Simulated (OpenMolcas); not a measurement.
# A workflow on doublet [NO2]2+

Aim: a single-point energy (UHF/STO-3G), then a single-point energy (CASSCF(3,3)/STO-3G), then the energy (CASPT2(3,3)/STO-3G), then the energy (SC-NEVPT2(3,3)/STO-3G), then a single-point energy (MRCI(3,3)/STO-3G) of doublet [NO2]2+. 

Program for the calculation: OpenMolcas 26.06.

2 further runs of the same task are left out: 1 for a known fault of the program, 1 set aside as unsound or not needed.

## (1) The structure to begin with

[NO2]2+ has 3 atoms, charge +2, and is taken as a doublet. As SMILES of the parent species, `O=[N+]=O`. The coordinates come from a PBE0-D4/def2-TZVP relaxation. That shape belongs to the parent species and isn't relaxed for this state.

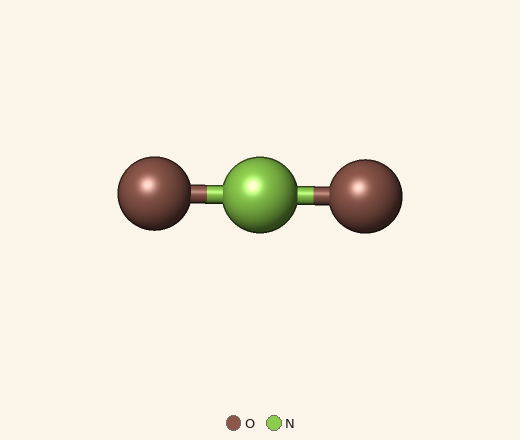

The structure, seen from a chosen angle (oxygen brown, nitrogen green).

## (2) The energy at UHF/STO-3G (run 1)

mol.xyz reads:

```xyz
3

O     -0.572980     0.927020    -0.209580
N     -0.000010    -0.000010     0.000000
O      0.572990    -0.927010     0.209580
```

step1.inp reads:

```
&GATEWAY
 BASLIB
 $CurrDir
 COORD
 mol.xyz
 BASIS
 STO-3G
 GROUP
 NoSym

&SEWARD

&SCF
 UHF
 CHARGE
 2
 SPIN
 2
 SCRAMBLE
 0.25
 PRORBITALS
 1 1
```

The basis set STO-3G is read from a file made from the Basis Set Exchange's data (not shown).

Command:

```console
$ export MOLCAS_MEM=1860
$ pymolcas step1.inp > step1.log
```

The program printed (excerpt; [...] marks lines left out):

```text
--- Start Module: gateway ---
[...]
--- Stop Module: gateway /rc=_RC_ALL_IS_WELL_ ---
--- Start Module: seward ---
[...]
      Basis functions           15
--- Stop Module: seward /rc=_RC_ALL_IS_WELL_ ---
--- Start Module: scf ---
[...]
       Convergence after  28 Iterations
[...]
::    Total SCF energy                               -200.1015319818
[...]
      Total spin, S                                     0.6004986205
[...]
      Total electronic charge=   21.000000
      Total            charge=    2.000000
[...]
      Dipole Moment (debye):
      Origin of the operator (angstrom)=    0.0000    0.0000   -0.0000
                   X= -2.2806E-05               Y= -1.2912E-05               Z=  7.4800E-06           Total=  2.7254E-05
      Center of Charge (angstrom)
[...]
--- Stop Module: scf /rc=_RC_ALL_IS_WELL_ ---
[...]
```

Wall time 1.8 s (1 thread of Arm Neoverse V2, shared host); peak memory 0.37 GiB.

## (3) A single-point energy at CASSCF(3,3)/STO-3G (run 2)

mol.xyz is that of step 2.

step2.inp reads:

```
&GATEWAY
BasLib=$CurrDir
Coord=mol.xyz
Basis=STO-3G
Group=NoSym
&SEWARD
&RASSCF
FileOrb=$CurrDir/step1.UnaOrb
Spin=2
Nactel=3 0 0
Inactive=9
Ras2=3
OrbListing=Nothing
OrbAppear=Compact
```

The basis set STO-3G is read from a file made from the Basis Set Exchange's data (not shown).

Command:

```console
$ export MOLCAS_MEM=1860
$ pymolcas step2.inp > step2.log
```

The program printed (excerpt; [...] marks lines left out):

```text
--- Start Module: gateway ---
[...]
--- Stop Module: gateway /rc=_RC_ALL_IS_WELL_ ---
--- Start Module: seward ---
[...]
      Basis functions           15
--- Stop Module: seward /rc=_RC_ALL_IS_WELL_ ---
--- Start Module: rasscf ---
[...]
      Number of active orbitals                  3
[...]
      Spin quantum number                      0.5
[...]
      Active orbitals                            3
[...]
      Number of CSFs                             8
[...]
      Number of root(s) required                 1
[...]
      Convergence after  9 iterations
[...]
      printout of CI-coefficients larger than  0.05 for root  1
      energy=    -200.131366
      conf/sym  111     Coeff  Weight
             1  2u0  -0.95752 0.91684
             4  udu   0.21925 0.04807
             6  uud   0.12658 0.01602
             8  0u2  -0.13807 0.01906
      Natural orbitals and occupation numbers for root  1
      sym 1:   1.897779   1.000000   0.102221
      ************************************************************************************************************************
      *                                                    Final results                                                     *
[...]
::    RASSCF root number  1 Total energy:   -200.13136635
[...]
      Total electronic charge=   21.000000
      Total            charge=    2.000000
[...]
      Dipole Moment (debye):
      Origin of the operator (angstrom)=    0.0000    0.0000   -0.0000
                   X= -1.8993E-05               Y= -2.0850E-05               Z=  4.4580E-06           Total=  2.8554E-05
      Center of Charge (angstrom)
[...]
--- Stop Module: rasscf /rc=_RC_ALL_IS_WELL_ ---
[...]
```

Wall time 1.6 s (1 thread of Arm Neoverse V2, shared host); peak memory 0.37 GiB.

## (4) A single-point energy at CASPT2(3,3)/STO-3G (run 3)

mol.xyz is that of step 3.

step3.inp reads:

```
* NO2 CASPT2

&GATEWAY
 BasLib = $CurrDir
 Coord = mol.xyz
 Basis = STO-3G
 Group = NoSym

&SEWARD

&RASSCF
 FileOrb = $CurrDir/step2.RasOrb
 Spin = 2
 Nactel = 3 0 0
 Inactive = 9
 Ras2 = 3
 OrbListing = Nothing
 OrbAppear = Compact

&CASPT2
 Imaginary = 0.1
 Frozen = 3
```

The basis set STO-3G is read from a file made from the Basis Set Exchange's data (not shown).

Command:

```console
$ export MOLCAS_MEM=1860
$ pymolcas step3.inp > step3.log
```

The program printed (excerpt; [...] marks lines left out):

```text
--- Start Module: gateway ---
[...]
--- Stop Module: gateway /rc=_RC_ALL_IS_WELL_ ---
[...]
      Basis functions           15
[...]
--- Start Module: rasscf ---
[...]
      Number of active orbitals                  3
[...]
      Spin quantum number                      0.5
[...]
      Active orbitals                            3
[...]
      Number of CSFs                             8
[...]
      Number of root(s) required                 1
[...]
      Convergence after  4 iterations
[...]
      printout of CI-coefficients larger than  0.05 for root  1
      energy=    -200.131366
      conf/sym  111     Coeff  Weight
             1  2u0  -0.95752 0.91684
             4  udu   0.21925 0.04807
             6  uud   0.12658 0.01602
             8  0u2  -0.13807 0.01906
      Natural orbitals and occupation numbers for root  1
      sym 1:   1.897778   1.000000   0.102222
      ************************************************************************************************************************
      *                                                    Final results                                                     *
[...]
::    RASSCF root number  1 Total energy:   -200.13136635
[...]
      Total electronic charge=   21.000000
      Total            charge=    2.000000
[...]
      Dipole Moment (debye):
      Origin of the operator (angstrom)=    0.0000    0.0000   -0.0000
                   X= -1.9274E-05               Y= -2.0919E-05               Z=  1.8145E-06           Total=  2.8503E-05
      Center of Charge (angstrom)
[...]
--- Stop Module: rasscf /rc=_RC_ALL_IS_WELL_ ---
--- Start Module: caspt2 ---
[...]
 ###    WARNING: User changed nr of frozen orbitals.                         ###
 ###############################################################################
[...]
      E2 (Variational):          -0.1751969889
      Total energy:            -200.3065633409
[...]
      Reference weight:           0.91895
[...]
::    CASPT2 Root  1     Total energy:   -200.30656334
[...]
--- Stop Module: caspt2 /rc=_RC_ALL_IS_WELL_ ---
[...]
```

It took 1.6 s on 1 thread of Arm Neoverse V2, shared host; peak memory 0.37 GiB.

## (5) A single-point energy at SC-NEVPT2(3,3)/STO-3G (run 4)

mol.xyz is that of step 4.

step4.inp reads:

```
>>> EXPORT MOLCAS_PRINT=2
&GATEWAY
BASLIB=$CurrDir
COORD=mol.xyz
BASIS=STO-3G
GROUP=NoSym
&SEWARD
&RASSCF
FILEORB=$CurrDir/step2.RasOrb
SPIN=2
NACTEL=3 0 0
INACTIVE=9
RAS2=3
ORBLISTING=Nothing
ORBAPPEAR=Compact
&CASPT2
SC-NEVPT2
FROZEN=3
```

The basis set STO-3G is read from a file made from the Basis Set Exchange's data (not shown).

Command:

```console
$ export MOLCAS_MEM=1860
$ pymolcas step4.inp > step4.log
```

The program printed (excerpt; [...] marks lines left out):

```text
--- Start Module: gateway ---
[...]
--- Stop Module: gateway /rc=_RC_ALL_IS_WELL_ ---
[...]
      Basis functions           15
[...]
--- Start Module: rasscf ---
[...]
      Number of active orbitals                  3
[...]
      Spin quantum number                      0.5
[...]
      Active orbitals                            3
[...]
      Number of CSFs                             8
[...]
      Number of root(s) required                 1
[...]
      Convergence after  4 iterations
[...]
      printout of CI-coefficients larger than  0.05 for root  1
      energy=    -200.131366
      conf/sym  111     Coeff  Weight
             1  2u0  -0.95752 0.91684
             4  udu   0.21925 0.04807
             6  uud   0.12658 0.01602
             8  0u2  -0.13807 0.01906
      Natural orbitals and occupation numbers for root  1
      sym 1:   1.897778   1.000000   0.102222
      ************************************************************************************************************************
      *                                                    Final results                                                     *
[...]
::    RASSCF root number  1 Total energy:   -200.13136635
[...]
      Total electronic charge=   21.000000
      Total            charge=    2.000000
[...]
      Dipole Moment (debye):
      Origin of the operator (angstrom)=    0.0000    0.0000   -0.0000
                   X= -1.9274E-05               Y= -2.0919E-05               Z=  1.8145E-06           Total=  2.8503E-05
      Center of Charge (angstrom)
[...]
--- Stop Module: rasscf /rc=_RC_ALL_IS_WELL_ ---
--- Start Module: caspt2 ---
[...]
 ###    WARNING: User changed nr of frozen orbitals.                         ###
 ###############################################################################
[...]
      E2 (Variational):          -0.1783806058
[...]
      E2 (Variational):          -0.1779625406
      Total energy:            -200.3093288926
[...]
      Reference weight:           0.91628
[...]
::    SC-NEVPT2 Root  1     Total energy:   -200.30932889
[...]
--- Stop Module: caspt2 /rc=_RC_ALL_IS_WELL_ ---
[...]
```

It took 1.5 s on 1 thread of Arm Neoverse V2, shared host; peak memory 0.37 GiB.

## (6) A single-point energy at MRCI(3,3)/STO-3G (run 5)

mol.xyz is that of step 5.

step5.input reads:

```
&GATEWAY
BASLIB=$CurrDir
COORD=mol.xyz
BASIS=STO-3G
GROUP=NoSym
&SEWARD
&RASSCF
FILEORB=$CurrDir/step2.RasOrb
SPIN=2
NACTEL=3 0 0
INACTIVE=9
RAS2=3
ORBLISTING=Nothing
ORBAPPEAR=Compact
&MOTRA
LUMORB
FROZEN=3
&GUGA
ELECTRONS=15
SPIN=2
INACTIVE=6
ACTIVE=3
CIALL=1
&MRCI
SDCI
```

The basis set STO-3G is read from a file made from the Basis Set Exchange's data (not shown).

Command:

```console
$ export MOLCAS_MEM=1860
$ pymolcas step5.input > step5.log
```

The program printed (excerpt; [...] marks lines left out):

```text
--- Start Module: gateway ---
[...]
--- Stop Module: gateway /rc=_RC_ALL_IS_WELL_ ---
[...]
      Basis functions           15
[...]
      Number of active orbitals                  3
[...]
      Spin quantum number                      0.5
[...]
      Active orbitals                            3
[...]
      Number of CSFs                             8
[...]
      Number of root(s) required                 1
[...]
      Convergence after  4 iterations
[...]
      printout of CI-coefficients larger than  0.05 for root  1
      energy=    -200.131366
      conf/sym  111     Coeff  Weight
             1  2u0  -0.95752 0.91684
             4  udu   0.21925 0.04807
             6  uud   0.12658 0.01602
             8  0u2  -0.13807 0.01906
      Natural orbitals and occupation numbers for root  1
      sym 1:   1.897778   1.000000   0.102222
      ************************************************************************************************************************
      *                                                    Final results                                                     *
[...]
::    RASSCF root number  1 Total energy:   -200.13136635
[...]
      Dipole Moment (debye):
      Origin of the operator (angstrom)=    0.0000    0.0000   -0.0000
                   X= -1.9274E-05               Y= -2.0919E-05               Z=  1.8145E-06           Total=  2.8503E-05
      Center of Charge (angstrom)
[...]
      *** WARNING: Default frozen orbitals is overwritten by user input.
      *** Default values:   3
[...]
--- Start Module: guga ---
[...]
--- Stop Module: guga /rc=_RC_ALL_IS_WELL_ ---
--- Start Module: mrci ---
[...]
       (But an ACPF correction will be computed)
       USE THE DEFAULT ACPF G-VALUE GFAC=  0.13333333333333333
[...]
                      CI ENERGY:  -200.31756754
[...]
                ACPF CORRECTION:    -0.01818394
[...]
      Total electronic charge=   21.000000
      Total            charge=    2.000000
[...]
     ACPF CORRECTION:     -0.01818394
[...]
  CI State   1     Total energy:   -200.31756754     QDav:     -0.02130150     QACPF:     -0.01818394
[...]
--- Stop Module: mrci /rc=_RC_ALL_IS_WELL_ ---
[...]
```

Run time: 1.9 s. Hardware: 1 thread of Arm Neoverse V2, shared host; peak memory 0.37 GiB.

## (7) Summary of results

```
                                             quantity          value
                      run 1, UHF/STO-3G: total energy  -200.10153 Eh
run 1, UHF/STO-3G: HOMO energy (highest over α and β)      -36.24 eV
 run 1, UHF/STO-3G: LUMO energy (lowest over α and β)      -21.17 eV
                              run 1, UHF/STO-3G: ⟨S²⟩          0.961
              run 2, CASSCF(3,3)/STO-3G: total energy  -200.13137 Eh
              run 3, CASPT2(3,3)/STO-3G: total energy  -200.30656 Eh
           run 4, SC-NEVPT2(3,3)/STO-3G: total energy  -200.30933 Eh
                run 5, MRCI(3,3)/STO-3G: total energy  -200.31757 Eh
```

**Reading.** ⟨S²⟩ (run 1, UHF/STO-3G) is 0.96 where a pure doublet has 0.75: the reference is spin-contaminated. Mulliken charges (run 1, UHF/STO-3G) run from +0.63 on O1 to +0.74 on N2. Mulliken charges (run 5, MRCI(3,3)/STO-3G) of the CASSCF density run from +0.62 on O1 to +0.75 on N2.
